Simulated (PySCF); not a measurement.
**C$_{2}$H$_{5}$Cl$_{2}$Si: geometry relaxation**

System: C$_{2}$H$_{5}$Cl$_{2}$Si, multiplicity 2, SMILES CC[Si](Cl)Cl.
Method: PBE0-D3(BJ)/def2-SVP geometry optimisation, gas phase (PySCF 2.14.0).

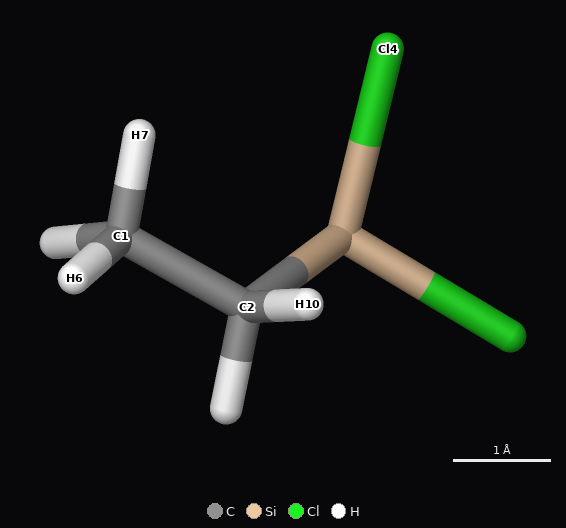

**Figure 1.** The structure as given in the input (stick view, seen at a tilt; atoms are numbered from 1 in the order of the input). Bond lengths as drawn: Cl–Si 2.04 Å, C–C 1.52 Å, C–H 1.09 Å and C–Si 1.91 Å.

The input
```
{"job": {"xc": "PBE0", "basis": "def2-SVP", "d3": "d3bj", "grid": 1, "kind": "geom"}, "charge": 0, "multiplicity": 2}
C     -1.325803     0.094077     0.614525
C     -0.403752    -0.342255    -0.518696
Si     1.417590     0.194824    -0.278854
Cl     2.148653    -0.604820     1.450632
Cl     2.535915    -0.518138    -1.834858
H     -2.331350    -0.288267     0.449012
H     -0.969194    -0.284500     1.569189
H     -1.377455     1.177986     0.676194
H     -0.780293     0.047467    -1.464657
H     -0.425440    -1.433576    -0.595863
```

The first line tells a small driver script what to run in PySCF; the rest is the geometry in Å.

Hardware: 1 CPU thread, shared host.

Launched with:
```bash
OMP_NUM_THREADS=1 python <driver script> task.json out
```

Log
```
step   0  E = -1288.23231732  max force = 0.018733
step   1  E = -1288.23429939  max force = 0.005303
step   2  E = -1288.23452085  max force = 0.001558
step   3  E = -1288.23453089  max force = 0.001204
step   4  E = -1288.23455356  max force = 0.000230
step   5  E = -1288.23455947  max force = 0.000311
optimisation converged
```

Trajectory as extended XYZ (Å, eV, eV/Å), 6 frames, from step=0 to step=5
```
10
Properties=species:S:1:pos:R:3:forces:R:3 step=0 energy=-35054.58687
C    -1.3258    0.0941    0.6145    0.3962  -0.1151  -0.3494
C    -0.4037   -0.3423   -0.5187    0.2049   0.1942   0.5745
Si    1.4176    0.1948   -0.2788   -0.9633   0.3544  -0.3213
Cl    2.1486   -0.6048    1.4506    0.1719  -0.2745   0.6019
Cl    2.5359   -0.5181   -1.8349    0.3053  -0.2112  -0.4748
H    -2.3314   -0.2883    0.4490   -0.4033  -0.1063  -0.0057
H    -0.9692   -0.2845    1.5692    0.0866  -0.1287   0.4545
H    -1.3775    1.1780    0.6762   -0.0970   0.4816   0.1069
H    -0.7803    0.0475   -1.4647    0.0912   0.1641  -0.4597
H    -0.4254   -1.4336   -0.5959    0.2075  -0.3586  -0.1268
10
Properties=species:S:1:pos:R:3:forces:R:3 step=1 energy=-35054.64081
C    -1.3038    0.0929    0.6479   -0.0626   0.0365   0.0784
C    -0.4107   -0.3424   -0.5043   -0.0205  -0.0031  -0.1503
Si    1.3853    0.2211   -0.3574    0.1470  -0.2727   0.1267
Cl    2.1332   -0.5873    1.4250   -0.0507   0.1344  -0.2295
Cl    2.4855   -0.5530   -1.9538   -0.1551   0.0667   0.1677
H    -2.3278   -0.2911    0.5149    0.0317   0.0152   0.0093
H    -0.9295   -0.2832    1.6129    0.0089   0.0091  -0.0334
H    -1.3704    1.1903    0.7224    0.0017  -0.0281  -0.0023
H    -0.7898    0.0320   -1.4723    0.0339  -0.0115   0.0349
H    -0.3796   -1.4451   -0.5906    0.0657   0.0535  -0.0015
10
Properties=species:S:1:pos:R:3:forces:R:3 step=2 energy=-35054.64683
C    -1.2972    0.1324    0.6479   -0.0508   0.0068   0.0401
C    -0.4154   -0.3200   -0.5084   -0.0170  -0.0563  -0.0186
Si    1.4015    0.1465   -0.3412    0.0801   0.0390  -0.0285
Cl    2.1451   -0.6554    1.4286   -0.0319   0.0041  -0.0459
Cl    2.4373   -0.6807   -1.9416   -0.0512  -0.0048   0.0507
H    -2.3283   -0.2348    0.5215    0.0359   0.0164   0.0089
H    -0.9231   -0.2489    1.6114   -0.0062   0.0099  -0.0390
H    -1.3460    1.2311    0.7216    0.0207  -0.0416  -0.0106
H    -0.7660    0.0838   -1.4748    0.0308  -0.0098   0.0356
H    -0.4178   -1.4215   -0.6136   -0.0105   0.0363   0.0074
10
Properties=species:S:1:pos:R:3:forces:R:3 step=3 energy=-35054.64710
C    -1.2757    0.1535    0.6743   -0.0030  -0.0160  -0.0264
C    -0.4266   -0.3163   -0.5000    0.0111   0.0233   0.0177
Si    1.4005    0.1285   -0.3896   -0.0499   0.0553  -0.0003
Cl    2.1602   -0.6571    1.3731    0.0368  -0.0261   0.0619
Cl    2.3648   -0.7638   -1.9900    0.0327  -0.0225  -0.0469
H    -2.3137   -0.1976    0.5715   -0.0031   0.0045   0.0060
H    -0.8857   -0.2313    1.6288    0.0061   0.0003  -0.0064
H    -1.3040    1.2519    0.7441    0.0110  -0.0021  -0.0020
H    -0.7906    0.0859   -1.4604   -0.0233  -0.0050  -0.0042
H    -0.4397   -1.4168   -0.5978   -0.0184  -0.0115   0.0006
10
Properties=species:S:1:pos:R:3:forces:R:3 step=4 energy=-35054.64772
C    -1.2756    0.1500    0.6751    0.0038  -0.0056  -0.0111
C    -0.4288   -0.3204   -0.5000    0.0053   0.0066   0.0118
Si    1.3965    0.1351   -0.3920   -0.0052   0.0012   0.0002
Cl    2.1684   -0.6476    1.3711    0.0031  -0.0018   0.0054
Cl    2.3681   -0.7512   -1.9952    0.0025  -0.0001  -0.0063
H    -2.3146   -0.1985    0.5750   -0.0062   0.0009   0.0019
H    -0.8837   -0.2355    1.6283    0.0040  -0.0004   0.0029
H    -1.3005    1.2483    0.7450    0.0036   0.0052   0.0016
H    -0.7991    0.0772   -1.4599   -0.0070   0.0001  -0.0056
H    -0.4408   -1.4214   -0.5940   -0.0040  -0.0062  -0.0009
10
Properties=species:S:1:pos:R:3:forces:R:3 step=5 energy=-35054.64788
C    -1.2672    0.1583    0.6840    0.0002   0.0004   0.0031
C    -0.4353   -0.3214   -0.4974    0.0054  -0.0102  -0.0091
Si    1.3936    0.1239   -0.4070    0.0109  -0.0003   0.0097
Cl    2.1771   -0.6599    1.3520   -0.0067   0.0022  -0.0160
Cl    2.3523   -0.7651   -2.0174   -0.0100   0.0037   0.0093
H    -2.3102   -0.1814    0.5944   -0.0013   0.0013   0.0013
H    -0.8695   -0.2287    1.6342    0.0013  -0.0001   0.0026
H    -1.2817    1.2569    0.7523    0.0015   0.0032   0.0007
H    -0.8133    0.0752   -1.4550    0.0009   0.0001  -0.0010
H    -0.4559   -1.4228   -0.5876   -0.0022  -0.0003  -0.0006
```

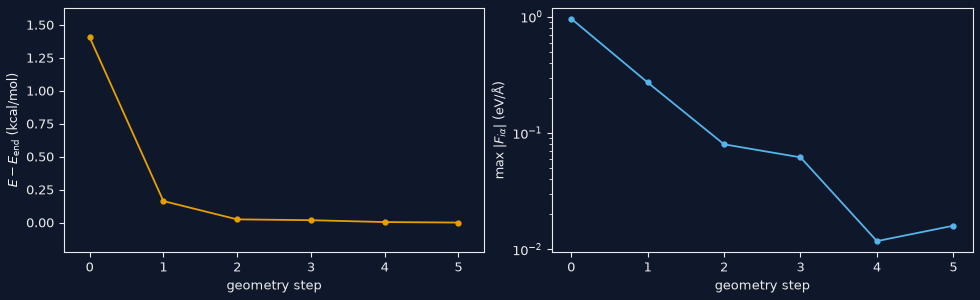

**Figure 2.** Progress of the relaxation, step by step (steps are counted from 0).

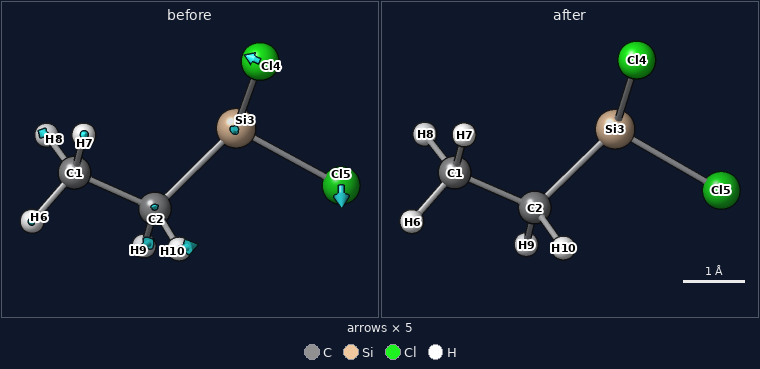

**Figure 3.** Before (left) and after (right) the relaxation, at one scale (ball-and-stick view, seen at a tilt). The teal arrows give the displacements, magnified 5 times. Over 5 geometry steps the energy falls by 1.41 kcal/mol. Largest force component: 0.96 eV/Å at the start, 0.016 eV/Å at the end. Cl5 moves most after the best rigid fit: 0.088 Å. By element the largest moves are Cl 0.088 Å, H 0.078 Å, Si 0.034 Å, C 0.021 Å. Among the contacts that change: Si3–Cl4 2.041 → 2.079 Å, Si3–Cl5 2.045 → 2.074 Å, C2–Si3 1.914 → 1.884 Å, C1–H6 1.088 → 1.101 Å. Among the angles that change: Si3–C2–H10 107.9° → 104.9°, Si3–C2–H9 109.7° → 106.8°, C1–C2–H9 109.5° → 111.9°. (Atoms are counted from 1 in the order of the input.)

Results in brief

```json
{"quantity": "outcome", "value": "converged"}
{"quantity": "total energy", "value": "−1288.234559 hartree"}
{"quantity": "⟨S²⟩", "value": "0.752"}
{"quantity": "dipole moment", "value": "2.23 D"}
{"quantity": "point group", "value": "C1"}
{"quantity": "wall time", "value": "42 s"}
{"quantity": "peak memory", "value": "0.47 GiB"}
```

Hardware: one thread of Arm Neoverse V2. The machine was shared with other jobs.
